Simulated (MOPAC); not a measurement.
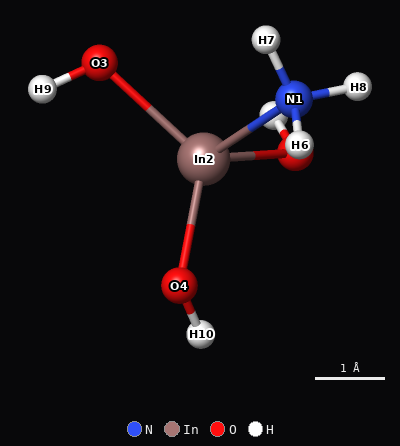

Figure 1. The structure (ball-and-stick view, seen at a tilt; atoms are numbered from 1 in the order of the input). Sticks mark near contacts.

## Frequency calculation, with input and output: InNH6O3 (part 1 of 3)

The run: frequency calculation of InNH6O3, SMILES [NH3+][In-]([OH])([OH])[OH]. Method and program: PM6-D3, closed shell, dispersion D3 (MOPAC 23.2.5).

The geometry was optimised with PM6-D3.

**The input (run.mop)**
```
FORCE THERMO(298,398,100) PM6-D3 AUX(PRECISION=6) T=10M THREADS=1
H6InNO3 frequencies
[NH3+][In-]([OH])([OH])[OH]
N -1.406922 1 0.570074 1 0.526408 1
In 0.556670 1 -0.223518 1 -0.210059 1
O 1.221956 1 -1.057617 1 1.549065 1
O 1.395138 1 1.557258 1 -0.809036 1
O -0.156806 1 -1.489949 1 -1.666060 1
H -1.414490 1 1.581644 1 0.444425 1
H -1.534456 1 0.308364 1 1.498675 1
H -2.160062 1 0.179604 1 -0.030710 1
H 2.028144 1 -0.672549 1 1.843208 1
H 1.596027 1 1.565104 1 -1.727935 1
H 0.082972 1 -2.385598 1 -1.507459 1
```

Run on 1 thread of Intel Xeon (Emerald Rapids), 16 GiB of memory available, shared host.

Run as:
```bash
mopac run.mop
```

**Log**
```
MOPAC v23.2.5
PM6-D3 CALCULATION RESULTS

 *  PM6-D3     - CORRECT DISPERSION USING D3 METHOD
 *  FORCE      - FORCE CALCULATION SPECIFIED
 *  THREADS=1  - MULTI-THREADING NOT USED
 *  AUX        - OUTPUT AUXILIARY INFORMATION
 *  THERMO     - THERMODYNAMIC QUANTITIES TO BE CALCULATED
FORCE THERMO(298,398,100) PM6-D3 AUX(PRECISION=6) T=10M THREADS=1
 H6InNO3 frequencies
 [NH3+][In-]([OH])([OH])[OH]
   ATOM   CHEMICAL          X               Y               Z
  NUMBER   SYMBOL      (ANGSTROMS)     (ANGSTROMS)     (ANGSTROMS)

     1       N         -1.40692200  *   0.57007400  *   0.52640800  *
     2      In          0.55667000  *  -0.22351800  *  -0.21005900  *
     3       O          1.22195600  *  -1.05761700  *   1.54906500  *
     4       O          1.39513800  *   1.55725800  *  -0.80903600  *
     5       O         -0.15680600  *  -1.48994900  *  -1.66606000  *
     6       H         -1.41449000  *   1.58164400  *   0.44442500  *
     7       H         -1.53445600  *   0.30836400  *   1.49867500  *
     8       H         -2.16006200  *   0.17960400  *  -0.03071000  *
     9       H          2.02814400  *  -0.67254900  *   1.84320800  *
    10       H          1.59602700  *   1.56510400  *  -1.72793500  *
    11       H          0.08297200  *  -2.38559800  *  -1.50745900  *

          CARTESIAN COORDINATES

    NO.       ATOM           X           Y           Z

     1         N         -1.4069      0.5701      0.5264
     2        In          0.5567     -0.2235     -0.2101
     3         O          1.2220     -1.0576      1.5491
     4         O          1.3951      1.5573     -0.8090
     5         O         -0.1568     -1.4899     -1.6661
     6         H         -1.4145      1.5816      0.4444
     7         H         -1.5345      0.3084      1.4987
     8         H         -2.1601      0.1796     -0.0307
     9         H          2.0281     -0.6725      1.8432
    10         H          1.5960      1.5651     -1.7279
    11         H          0.0830     -2.3856     -1.5075

           Empirical Formula: H6 N O3 In  =    11 atoms

      MOLECULAR POINT GROUP   :   C3

      RHF CALCULATION, NO. OF DOUBLY OCCUPIED LEVELS = 16

          HEAT OF FORMATION =    -162.225110 KCALS/MOLE

          CARTESIAN COORDINATE DERIVATIVES

   NUMBER  ATOM         X            Y            Z

     1       N     -0.001472     0.008833     0.004031
     2      In      0.001493    -0.003554    -0.004642
     3       O     -0.000479    -0.002814     0.003320
     4       O      0.002071    -0.008425    -0.004003
     5       O     -0.010878     0.005255     0.002517
     6       H      0.025987     0.002765    -0.003743
     7       H     -0.019897    -0.002287    -0.004237
     8       H     -0.006353     0.008715     0.016652
     9       H     -0.006364    -0.004000     0.008623
    10       H      0.007564    -0.005422    -0.011912
    11       H      0.008327     0.000934    -0.006605

 DIPOLE           X         Y         Z       TOTAL
 POINT-CHG.    -4.468    -0.001    -0.002     4.468
 HYBRID        -0.252     0.000    -0.001     0.252
 SUM           -4.719    -0.001    -0.003     4.719

          GRADIENT NORM =   0.04877

          MOLECULAR WEIGHT =  182.87

          ROTATIONAL CONSTANTS IN CM(-1)

          A =    0.08272053   B =    0.08270554   C =    0.07673560

           PRINCIPAL MOMENTS OF INERTIA IN UNITS OF 10**(-40)*GRAM-CM**2

          A =      338.4015   B =      338.4628   C =      364.7949

          ORIENTATION OF MOLECULE IN FORCE CALCULATION

    NO.       ATOM         X         Y         Z

     1          N      -2.1196   -0.0001   -0.0000
     2         In       0.1226   -0.0001   -0.0000
     3          O       0.4227    2.0353   -0.0000
     4          O       0.4234   -1.0178   -1.7626
     5          O       0.4243   -1.0171    1.7628
     6          H      -2.4574   -0.4381   -0.8509
     7          H      -2.4580    0.9557    0.0459
     8          H      -2.4580   -0.5178    0.8047
     9          H       0.8958    2.3255   -0.7594
    10          H       0.8983   -1.8195   -1.6344
    11          H       0.8992   -0.5046    2.3926

    FIRST DERIVATIVES WILL BE USED IN THE CALCULATION OF SECOND DERIVATIVES

          ESTIMATED TIME TO COMPLETE CALCULATION =        0.52 SECONDS

    FOR POINT-GROUP C3   THERE ARE   3 UNIQUE SYMMETRY FUNCTIONS.

 STEP:   1 TIME =     0.00 SECS, INTEGRAL =      0.00 TIME LEFT:    600.00
 STEP:   2 TIME =     0.01 SECS, INTEGRAL =      0.01 TIME LEFT:    599.99
 STEP:   3 TIME =     0.00 SECS, INTEGRAL =      0.01 TIME LEFT:    599.99
 STEP:   4 TIME =     0.00 SECS, INTEGRAL =      0.01 TIME LEFT:    599.99
 STEP:   5 TIME =     0.01 SECS, INTEGRAL =      0.02 TIME LEFT:    599.98
 STEP:   6 TIME =     0.00 SECS, INTEGRAL =      0.02 TIME LEFT:    599.98
 STEP:   7 TIME =     0.01 SECS, INTEGRAL =      0.02 TIME LEFT:    599.98
 STEP:   8 TIME =     0.00 SECS, INTEGRAL =      0.02 TIME LEFT:    599.98
 STEP:   9 TIME =     0.00 SECS, INTEGRAL =      0.02 TIME LEFT:    599.98
 STEP:  10                       INTEGRAL =      0.02 TIME LEFT:    599.98
 STEP:  11                       INTEGRAL =      0.02 TIME LEFT:    599.98
 STEP:  12                       INTEGRAL =      0.02 TIME LEFT:    599.98
 STEP:  13                       INTEGRAL =      0.02 TIME LEFT:    599.98
 STEP:  14                       INTEGRAL =      0.02 TIME LEFT:    599.98
 STEP:  15                       INTEGRAL =      0.02 TIME LEFT:    599.98
 STEP:  16 TIME =     0.01 SECS, INTEGRAL =      0.03 TIME LEFT:    599.97
 STEP:  17 TIME =     0.00 SECS, INTEGRAL =      0.03 TIME LEFT:    599.97
 STEP:  18 TIME =     0.01 SECS, INTEGRAL =      0.04 TIME LEFT:    599.96
 STEP:  19                       INTEGRAL =      0.04 TIME LEFT:    599.96
 STEP:  20                       INTEGRAL =      0.04 TIME LEFT:    599.96
 STEP:  21                       INTEGRAL =      0.04 TIME LEFT:    599.96
 STEP:  22                       INTEGRAL =      0.04 TIME LEFT:    599.96
 STEP:  23                       INTEGRAL =      0.04 TIME LEFT:    599.96
 STEP:  24                       INTEGRAL =      0.04 TIME LEFT:    599.96
 STEP:  25 TIME =     0.00 SECS, INTEGRAL =      0.04 TIME LEFT:    599.96
 STEP:  26 TIME =     0.01 SECS, INTEGRAL =      0.05 TIME LEFT:    599.95
 STEP:  27 TIME =     0.00 SECS, INTEGRAL =      0.05 TIME LEFT:    599.95
 STEP:  28                       INTEGRAL =      0.05 TIME LEFT:    599.95
 STEP:  29                       INTEGRAL =      0.05 TIME LEFT:    599.95
 STEP:  30                       INTEGRAL =      0.05 TIME LEFT:    599.95
 STEP:  31                       INTEGRAL =      0.05 TIME LEFT:    599.95
 STEP:  32                       INTEGRAL =      0.05 TIME LEFT:    599.95
 STEP:  33                       INTEGRAL =      0.05 TIME LEFT:    599.95

(To convert to Hartree/Bohr^2, multiply by (10^(-21) x N x a0^2)/(4.184 x 627.51) =  0.0642)

           FORCE MATRIX IN MILLIDYNES/ANGSTROM

                  N  1      In  2       O  3       O  4       O  5       H  6
 ------------------------------------------------------------------------------
     N    1  10.811415
    In    2   1.779982   9.883629
     O    3   0.144081   3.755465   5.712865
     O    4   0.143950   3.754579   0.124030   5.712865
     O    5   0.144128   3.755250   0.124107   0.124030   5.712865
     H    6   4.021264   0.276596   0.026460   0.047928   0.021758   4.490963
     H    7   4.021579   0.275997   0.047802   0.021738   0.026391   0.627242
     H    8   4.021619   0.276018   0.021738   0.026391   0.047802   0.627147
     H    9   0.037502   0.563346   3.185865   0.046577   0.032195   0.009401
     H   10   0.037215   0.563242   0.032117   3.185691   0.046599   0.009412
     H   11   0.037254   0.563618   0.046599   0.032117   3.185691   0.004909

                  H  7       H  8       H  9       H 10       H 11
 ------------------------------------------------------------------
     H    7   4.490963
     H    8   0.627242   4.490963
     H    9   0.009415   0.004999   3.474136
     H   10   0.004909   0.009447   0.015142   3.474136
     H   11   0.009447   0.009412   0.015080   0.015142   3.474136

          HEAT OF FORMATION =    -162.225110 KCALS/MOLE

          ZERO POINT ENERGY      40.767 KCAL/MOL

           NORMAL COORDINATE ANALYSIS (Total motion = 1 Angstrom)

   Root No.       1         2         3         4         5         6         7         8

                 1 E       1 E       1 A       2 E       2 E       2 A       3 E       3 E

                  60.3      60.3     118.5     128.1     128.1     134.8     228.9     228.9

           1   -0.0005   -0.0002    0.0021    0.0000    0.0000    0.0298    0.0000   -0.0000
           2    0.0664    0.1032    0.0000   -0.0097    0.0065    0.0000   -0.0068    0.0082
           3   -0.1013    0.0677   -0.0000    0.0072    0.0093   -0.0000    0.0087    0.0064
           4    0.0001    0.0000    0.0022   -0.0001    0.0000    0.0345    0.0000   -0.0000
           5   -0.0094   -0.0137    0.0000    0.0162   -0.0250    0.0001    0.0004    0.0028
           6    0.0134   -0.0096   -0.0000   -0.0261   -0.0155   -0.0001    0.0030   -0.0004
           7   -0.0556   -0.0869   -0.0047   -0.0090    0.0141   -0.0833   -0.0178    0.0139
           8   -0.0000    0.0003    0.0010    0.0173   -0.0279    0.0175    0.0038    0.0018
           9    0.0116   -0.0070   -0.0076    0.1321    0.0815    0.0022   -0.0353    0.0030
          10   -0.0460    0.0925   -0.0047   -0.0076   -0.0148   -0.0832   -0.0040   -0.0212
          11   -0.0104   -0.0053   -0.0071   -0.1293    0.0454   -0.0074    0.0147   -0.0274
          12    0.0056    0.0035    0.0030    0.0554   -0.0590   -0.0162   -0.0043    0.0132
          13    0.1017   -0.0056   -0.0047    0.0173    0.0005   -0.0830    0.0217    0.0075
          14    0.0003   -0.0115    0.0061    0.0104    0.1305   -0.0109   -0.0175   -0.0215
          15   -0.0009   -0.0068    0.0047   -0.0333    0.0748    0.0146   -0.0105   -0.0171
          16    0.0447   -0.0808    0.0014   -0.0129   -0.0283    0.0318    0.0102    0.0063
          17    0.0841    0.1319    0.2644   -0.0183    0.0159   -0.0392   -0.0054    0.0017
          18   -0.1297    0.0872   -0.1362    0.0171    0.0165    0.0201    0.0032    0.0062
          19    0.0453    0.0800    0.0033   -0.0190    0.0248    0.0315    0.0008   -0.0115
          20    0.0853    0.1330   -0.0143   -0.0175    0.0156    0.0023   -0.0057    0.0031
          21   -0.1292    0.0855    0.2970    0.0176    0.0172   -0.0441    0.0016    0.0060
          22   -0.0917    0.0001    0.0030    0.0322    0.0035    0.0316   -0.0109    0.0051
          23    0.0846    0.1315   -0.2501   -0.0174    0.0164    0.0371   -0.0070    0.0023
          24   -0.1302    0.0860   -0.1609    0.0166    0.0172    0.0239    0.0027    0.0048
          25   -0.0456   -0.0496   -0.0193    0.1080    0.0162   -0.1595    0.3844   -0.1465
          26    0.0137    0.0192    0.0017    0.0788    0.0181    0.0594   -0.0628    0.0210
          27    0.0247    0.0249   -0.0166    0.2307    0.1041   -0.0290    0.1905   -0.0899
          28   -0.0194    0.0652   -0.0192   -0.0678    0.0809   -0.1590   -0.0566    0.3838
          29    0.0030   -0.0185   -0.0153   -0.1540    0.0933   -0.0559   -0.0170    0.2062
          30   -0.0128    0.0360    0.0068    0.1529   -0.1187   -0.0368   -0.0042   -0.0469
          31    0.0648   -0.0155   -0.0193   -0.0391   -0.0982   -0.1589   -0.3271   -0.2383
          32    0.0408   -0.0090    0.0134    0.0299    0.2480   -0.0049    0.1281    0.0742
          33   -0.0037   -0.0023    0.0099   -0.0092    0.0580    0.0669    0.1352    0.0914

   Root No.       9        10        11        12        13        14        15        16

                 3 A       4 A       5 A       4 E       4 E       5 E       5 E       6 E

                 256.7     507.2     654.7     698.1     698.1     743.9     743.9     929.4

           1    0.0145    0.1982   -0.0024   -0.0001    0.0000    0.0001   -0.0002   -0.0000
           2    0.0000    0.0004    0.0003    0.0118   -0.0222   -0.0435    0.0264    0.0027
           3   -0.0000   -0.0003   -0.0003   -0.0217   -0.0121   -0.0273   -0.0420   -0.0020
           4    0.0029   -0.0292   -0.0136   -0.0001    0.0001   -0.0000    0.0000   -0.0000
           5    0.0000   -0.0001   -0.0001    0.0123   -0.0349    0.0080   -0.0034   -0.0032
           6   -0.0000    0.0001    0.0000   -0.0336   -0.0128    0.0035    0.0078   -0.0057
           7   -0.0272    0.0012    0.0309   -0.0083    0.0260    0.0000   -0.0023   -0.0014
           8    0.0058   -0.0037    0.2124   -0.0632    0.1757   -0.0218    0.0084    0.0032
           9   -0.0103    0.0014    0.0044   -0.0038    0.0060   -0.0005   -0.0012    0.0040
          10   -0.0271    0.0014    0.0312   -0.0176   -0.0209   -0.0020    0.0011   -0.0122
          11   -0.0120    0.0031   -0.1023    0.0547    0.0667   -0.0099   -0.0061    0.0190
          12    0.0001    0.0025   -0.1862    0.1010    0.1285   -0.0155   -0.0127   -0.0099
          13   -0.0271    0.0017    0.0317    0.0268   -0.0057    0.0020    0.0010    0.0135
          14    0.0059    0.0007   -0.1100   -0.0949    0.0150   -0.0029    0.0111    0.0232
          15    0.0103   -0.0040    0.1817    0.1506   -0.0271    0.0023   -0.0195    0.0106
          16    0.0168    0.2084   -0.0065   -0.0947   -0.1549   -0.3431   -0.1972    0.0048
          17    0.0091   -0.0060   -0.0001   -0.0252    0.0405    0.0900   -0.0585   -0.0046
          18   -0.0059   -0.0064   -0.0009    0.0389    0.0234    0.0536    0.0879   -0.0002
          19    0.0169    0.2083   -0.0064   -0.0813    0.1628    0.3484   -0.1878   -0.0189
          20    0.0006    0.0088    0.0011   -0.0232    0.0399    0.0886   -0.0536   -0.0045
          21    0.0107   -0.0027   -0.0004    0.0404    0.0247    0.0570    0.0913    0.0002
          22    0.0169    0.2086   -0.0067    0.1766   -0.0082   -0.0057    0.3862    0.0141
          23   -0.0096   -0.0017    0.0001   -0.0220    0.0419    0.0936   -0.0513   -0.0042
          24   -0.0049    0.0083    0.0004    0.0373    0.0255    0.0584    0.0840   -0.0002
          25    0.2357   -0.0406    0.0390   -0.0188    0.0412   -0.0026    0.0133    0.0076
          26   -0.0206    0.0026    0.0575    0.0275    0.0135   -0.0172   -0.0191   -0.0686
          27    0.1458   -0.0193   -0.0809    0.0379   -0.0748   -0.0010   -0.0053   -0.0300
          28    0.2347   -0.0400    0.0391   -0.0250   -0.0382    0.0133   -0.0045    0.0394
          29    0.1382   -0.0180   -0.0988    0.0500    0.0526    0.0007   -0.0090    0.0444
          30   -0.0553    0.0074   -0.0094    0.0001   -0.0513    0.0095   -0.0225    0.3652
          31    0.2354   -0.0399    0.0386    0.0436   -0.0037   -0.0105   -0.0088   -0.0444
          32   -0.1154    0.0154    0.0413    0.0717    0.0127   -0.0175    0.0008   -0.3547
          33   -0.0922    0.0119    0.0903    0.0383   -0.0290    0.0197   -0.0051    0.2655

   Root No.      17        18        19        20        21        22        23        24
```

Time and hardware: the MOPAC run behind this (11 atoms in its input) took 0.08 s (wall time) on one thread of Intel Xeon Platinum 8559C (Emerald Rapids). The machine was shared with other jobs.
